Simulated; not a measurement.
## Electronic structure of HfO2 in real space

```
Hf O
1.0
     2.45331   -2.45331    0.00000
     2.45331    2.45331    0.00000
     0.00000    0.00000    5.11862
Hf O
2 4
Direct
  0.00000 0.00000 0.00000
  0.50000 0.50000 0.50000
  0.00000 0.50000 0.25000
  0.50000 0.00000 0.75000
  0.50000 0.00000 0.25000
  0.00000 0.50000 0.75000
```

Space group I4/mmm; started from the fluorite prototype, which need not be the ambient phase; changed on purpose from its base cell (epitaxial xy strain -3.0%); computed pressure about 14 GPa in this cell.

Method: DFT, HSE06, plane waves, PAW.

Core electrons are frozen (PAW), and the valence fields are smoothed inside the atomic spheres.

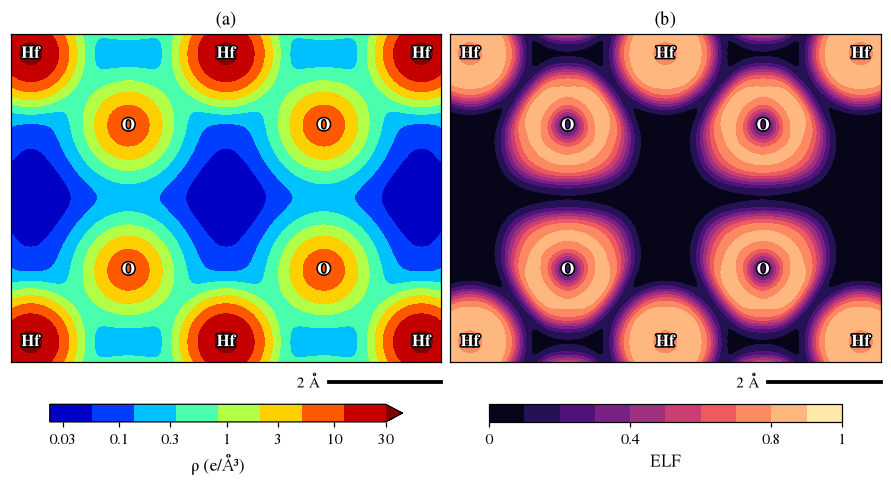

Figure 1. (a) valence charge density (pseudo); (b) electron localisation function on the (010) plane of the conventional cell.

Question: Interpret the plot.

Answer:
- The section cuts through Hf and O sites.
- Hf–O (2.16 Å): ρ is about 0.63 e/Å³ halfway; the ELF peaks at about 0.85 in the valence shell of O, 0.6 Å from its nucleus, and drops to about 0.15 between the two atoms (no shared electron pair shows on this line).
- Between the atoms the lowest density in this plane is 0.02 e/Å³.
- The features right at Hf lie inside the PAW spheres, where the map follows smoothed inner orbitals and isn't to be read closely.

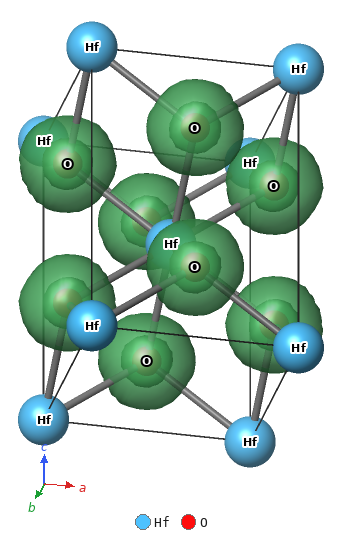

Figure 2. Isosurface of the electron localisation function at 0.75 (green), seen at an oblique angle. Core shells and regions of very low density are left out. Sticks mark near contacts.

Question: Identify the bonds, lone pairs and shells in this picture.

Answer: The surface consists of four regions wrapped around O (the valence shell of each), counted in one cell of 6 atoms. Regions shared between cells count once.

Question: Metal or insulator at this level of theory?

Answer: It is gapped, with a Kohn–Sham gap of 5.1 eV on the k-point mesh (the band edges may lie off the mesh, which would make the gap smaller).

Time and hardware: the HSE06 single point behind this (3 atoms in its input) took 39 s of wall time on one NVIDIA H100 GPU, with 2 threads of AMD EPYC 7R13 (Zen 3). The host was shared, and the program was a development build.
